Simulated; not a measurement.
System: U⁵⁹⁺ (Z = 92, 33 electrons), configuration [Ar] 3d10 4s2 4p3 (high spin). Computed with the in-house radial solver: scalar-relativistic Kohn-Sham, Slater X-alpha with alpha = 0.554, spin-polarised, spherical densities, point nucleus.

```
Z 92
configuration [Ar] 3d10 4s2 4p3
relativity scalar-relativistic
functional xalpha 0.554
spin polarised
nucleus point
c 137.035999084
```

Wanted: the number of electrons inside radius r (solid) and the radial density 4πr²ρ (dashed).

The count levels off at 33 electrons. Half of them lie within 0.117 bohr, 90 % within 0.281 bohr and 99 % within 0.446 bohr. The radial density has minima at 0.0175 and 0.0774 bohr, where the count stands at 1.9 and 10.9; these part the shells that the density resolves.

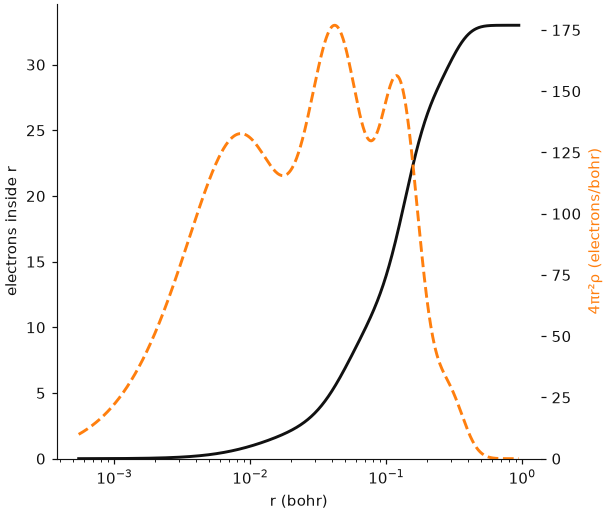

Time and hardware: the run behind this took 0.17 s of wall time on one thread (processor not recorded).
